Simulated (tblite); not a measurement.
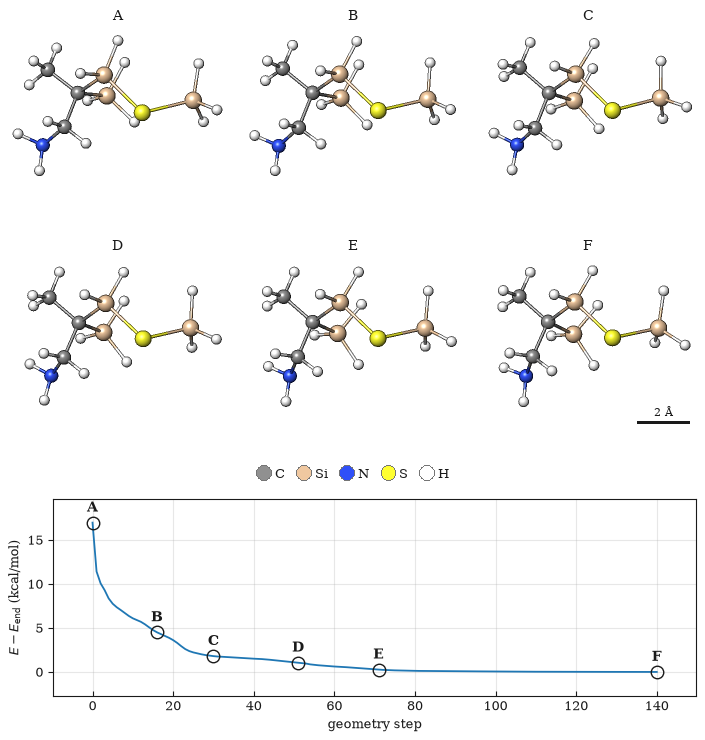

Frames of a relaxation of C$_{3}$H$_{15}$NSSi$_{3}$, marked on the history of the run. A ball-and-stick model, seen at a tilt.

Theory: GFN2-xTB geometry optimisation, gas phase (tblite 0.8.0). 

Q: What happens along the run?

A: The atom that moves furthest after the best rigid fit is an H atom (0.95 Å). Largest moves by element: H 0.95 Å, N 0.54 Å, S 0.47 Å, Si 0.35 Å, C 0.20 Å. Some distances before and after: N–Si 3.296 → 2.574 Å, C–Si 1.843 → 1.923 Å, H–N 1.059 → 1.014 Å, C–H 1.130 → 1.089 Å. Among the angles between lasting bonds that change: Si–C–C 115.0° → 102.4°, Si–S–Si 115.3° → 105.3°, C–C–N 114.8° → 106.6°. Groups turn about S–Si by about 30°, C–C by about 20°. Over 140 geometry steps the energy falls by 17.0 kcal/mol. From step 0 to 16: the S atom moves most (0.27 Å), energy −12.5 kcal/mol. From step 16 to 30: an H atom moves most (0.33 Å), energy −2.70 kcal/mol. From step 30 to 51: an H atom moves most (0.34 Å), energy −0.74 kcal/mol. From step 51 to 71: an H atom moves most (0.27 Å), energy −0.79 kcal/mol. From step 71 to 140: an H atom moves most (0.27 Å), energy −0.27 kcal/mol.

```
step  E − E(0), kcal/mol
   0                0.00
   1               -5.55
   2               -6.89
   3               -7.67
   4               -8.61
   5               -9.21
   6               -9.61
   7               -9.93
   8              -10.26
   9              -10.60
  10              -10.87
  17              -12.67
  24              -14.59
  31              -15.21
  37              -15.38
  44              -15.58
  51              -15.91
  58              -16.28
  65              -16.49
  72              -16.73
  78              -16.82
  85              -16.86
  92              -16.88
  99              -16.91
 106              -16.93
 113              -16.94
 119              -16.95
 126              -16.95
 133              -16.96
 140              -16.96
```

Timing: the GFN2-xTB geometry optimisation behind this (23 atoms in its input) took 3.1 s of wall time on one thread of Arm Neoverse N1, with a peak memory of 0.18 GiB. The host was shared with other jobs, which can slow a run.
